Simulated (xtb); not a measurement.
# GFN0-xTB run of C3H9AlS (SMILES C[S+]1C[CH2][AlH2-]1)

Aim: the energy change on altering one bond length of C3H9AlS at GFN0-xTB, from 2 runs. 

The results are computed with xtb 6.7.1.

14 further runs of the same task are left out: 14 set aside as unsound or not needed.

## (1) The system as given

C3H9AlS has 14 atoms, charge 0, and is taken as a singlet. As SMILES, `C[S+]1C[CH2][AlH2-]1`. The shape comes from GFN2-xTB, which is rough for such elements, and wasn't checked as a minimum.

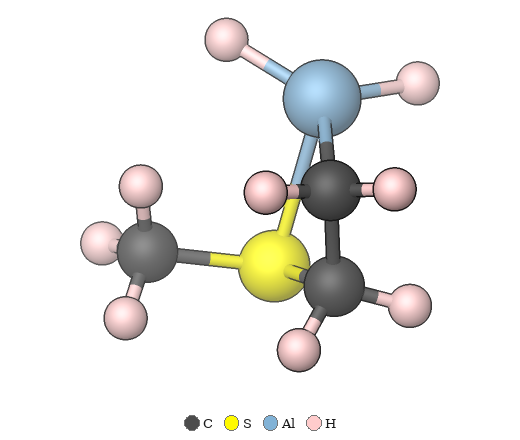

Viewed from a chosen angle; carbon dark grey, sulfur yellow, aluminium light blue, hydrogen pink.

## (2) Energy and gradient at GFN0-xTB

File coord:

```
$coord
     -2.427220926253      1.861852664288      1.794389441638  c
     -0.171965077341      2.628968087318     -0.664654472553  s
     -0.327999763451     -0.300409762032     -2.501600546518  c
      0.830931474259     -2.473311346433     -0.966141378476  c
      3.116593016517     -0.237330703992      1.151296744167  al
     -2.596181339056      3.520899920880      2.988526277051  h
     -1.740721219699      0.266262410960      2.907645998917  h
     -4.237484067338      1.434113155978      0.927685451840  h
      0.786428424024      0.110341108417     -4.184552838588  h
     -2.293258241278     -0.571642152699     -3.064323191909  h
      1.610349014361     -3.864471027598     -2.291500795982  h
     -0.686480809293     -3.481669206533      0.038569310204  h
      2.652117232345      0.207321853133      4.022471028878  h
      5.484892282204      0.899074998313     -0.157829925929  h
$end
```

Command:

```bash
$ xtb coord -u 0 --json --grad --gfn0 | tee coord.out
```

The program printed:

```text
* xtb version 6.7.1
[...]
[WARNING] Please study the warnings concerning your input carefully
-1- prog_main_parseArguments: The use of '--gfn0' is discouraged, please use '--gfn 0' next time
########################################################################
[...]
          :  # basis functions                  50          :
[...]
          :  # electrons                        30          :
[...]
 Zeroth order Hamiltonian       ...        0 min,  0.001 sec ( 12.416%)
[...]
         ::                     SUMMARY                     ::
         :::::::::::::::::::::::::::::::::::::::::::::::::::::
         :: total energy             -15.996703422547 Eh    ::
         :: gradient norm              0.023966090357 Eh/a0 ::
         :: HOMO-LUMO gap              4.676037846598 eV    ::
         ::.................................................::
         :: H0 energy                -16.131495255970 Eh    ::
         :: repulsion energy           0.173946000262 Eh    ::
         :: electrostat energy        -0.034858423656 Eh    ::
         :: -> Gsolv                   0.000000000000 Eh    ::
         ::    -> Gsasa                0.000000000000 Eh    ::
         ::    -> Gshift               0.000000000000 Eh    ::
         :: dispersion energy         -0.004295743182 Eh    ::
         :: short-range corr.          0.000000000000 Eh    ::
         :: add. restraining           0.000000000000 Eh    ::
         :: total charge              -0.000000000000 e     ::
         :::::::::::::::::::::::::::::::::::::::::::::::::::::
[...]
        15        2.0000           -0.4081091             -11.1052 (HOMO)
        16                         -0.2362679              -6.4292 (LUMO)
[...]
     #   Z          covCN         q      C6AA      α(0)
     1   6          3.747    -0.442    34.019     8.419
     2  16          2.746     0.060   136.122    19.671
     3   6          4.013    -0.143    25.944     7.327
     4   6          3.688    -0.323    30.693     8.021
     5  13          3.586     0.262   140.860    23.111
     6   1          0.925     0.123     1.591     1.972
     7   1          0.924     0.125     1.570     1.959
     8   1          0.925     0.128     1.549     1.946
     9   1          0.925     0.061     2.183     2.310
    10   1          0.925     0.069     2.092     2.262
    11   1          0.924     0.101     1.777     2.084
    12   1          0.923     0.103     1.755     2.072
    13   1          0.879    -0.063     4.447     3.301
    14   1          0.880    -0.063     4.444     3.300
[...]
          | TOTAL ENERGY              -15.996703422547 Eh   |
          | GRADIENT NORM               0.023966090357 Eh/α |
          | HOMO-LUMO GAP               4.676037846598 eV   |
           -------------------------------------------------
[...]
```

Standard error:

```text
normal termination of xtb
```

It took 0.034 s on 1 thread of Arm Neoverse N1, shared host.

## (3) The distorted shape

File xcontrol:

```
$chrg 0
$spin 0
$end
```

File struc.tmol:

```
$coord
     -1.444527436651      1.997478308252      2.075769661595  c
      0.810728412261      2.764593731283     -0.383274252597  s
      0.654693726150     -0.164784118067     -2.220220326562  c
      1.813624963861     -2.337685702468     -0.684761158519  c
      4.099286506118     -0.101705060027      1.432676964124  al
     -1.613487849454      3.656525564845      3.269906497007  h
     -0.758027730097      0.401888054924      3.189026218873  h
     -3.254790577737      1.569738799943      1.209065671797  h
      1.769121913626      0.245966752381     -3.903172618631  h
     -2.293258241278     -0.571642152699     -3.064323191909  h
      2.593042503963     -3.728845383634     -2.010120576026  h
      0.296212680309     -3.346043562569      0.319949530160  h
      3.634810721947      0.342947497097      4.303851248835  h
      6.467585771806      1.034700642278      0.123550294028  h
$end
```

Command:

```bash
$ xtb struc.tmol --gfn0 --input xcontrol --grad | tee struc.out
```

The program printed, cut to the lines that bear on the results:

```text
* xtb version 6.7.1
[...]
[WARNING] Please study the warnings concerning your input carefully
-1- prog_main_parseArguments: The use of '--gfn0' is discouraged, please use '--gfn 0' next time
########################################################################
[...]
          :  # basis functions                  50          :
[...]
          :  # electrons                        30          :
[...]
 Zeroth order Hamiltonian       ...        0 min,  0.001 sec ( 11.957%)
[...]
         ::                     SUMMARY                     ::
         :::::::::::::::::::::::::::::::::::::::::::::::::::::
         :: total energy             -15.935441022684 Eh    ::
         :: gradient norm              0.078399843378 Eh/a0 ::
         :: HOMO-LUMO gap              3.455205744331 eV    ::
         ::.................................................::
         :: H0 energy                -16.050325877331 Eh    ::
         :: repulsion energy           0.155359143513 Eh    ::
         :: electrostat energy        -0.035814655207 Eh    ::
         :: -> Gsolv                   0.000000000000 Eh    ::
         ::    -> Gsasa                0.000000000000 Eh    ::
         ::    -> Gshift               0.000000000000 Eh    ::
         :: dispersion energy         -0.004659633659 Eh    ::
         :: short-range corr.          0.000000000000 Eh    ::
         :: add. restraining           0.000000000000 Eh    ::
         :: total charge               0.000000000000 e     ::
         :::::::::::::::::::::::::::::::::::::::::::::::::::::
[...]
        15        2.0000           -0.4084745             -11.1152 (HOMO)
        16                         -0.2814980              -7.6600 (LUMO)
[...]
          | TOTAL ENERGY              -15.935441022684 Eh   |
          | GRADIENT NORM               0.078399843378 Eh/α |
          | HOMO-LUMO GAP               3.455205744331 eV   |
           -------------------------------------------------
[...]
```

Standard error:

```text
normal termination of xtb
```

It took 0.03 s on 1 thread of Arm Neoverse N1, shared host.

## (4) Outcome

Level: GFN0-xTB.

```
                                                          quantity          value
                                         first shape: total energy   -15.99670 Eh
                                        first shape: dipole moment         4.26 D
                                          first shape: HOMO energy      -11.11 eV
                                          first shape: LUMO energy       -6.43 eV
                                        first shape: HOMO–LUMO gap        4.68 eV
                                    first shape: dispersion energy  -11.28 kJ/mol
                             first shape: largest force on an atom     0.703 eV/Å
                       first shape: mean polarisability (D4 model)     87.8 bohr³
                                     distorted shape: total energy   -15.93544 Eh
                                    distorted shape: dipole moment         1.83 D
                                      distorted shape: HOMO energy      -11.12 eV
                                      distorted shape: LUMO energy       -7.66 eV
                                    distorted shape: HOMO–LUMO gap        3.46 eV
                                distorted shape: dispersion energy  -12.23 kJ/mol
                         distorted shape: largest force on an atom     3.237 eV/Å
                   distorted shape: mean polarisability (D4 model)     92.1 bohr³
energy change with the C3–H10 bond stretched from 1.091 to 1.637 Å       1.667 eV
```

What this shows: With the C3–H10 bond stretched from 1.091 to 1.637 Å the energy rises by 1.67 eV (161 kJ/mol). The first shape isn't relaxed at this level, so the change isn't measured from a minimum. The largest force (first shape) is 0.70 eV/Å: the shape isn't a stationary point for this species at this level.
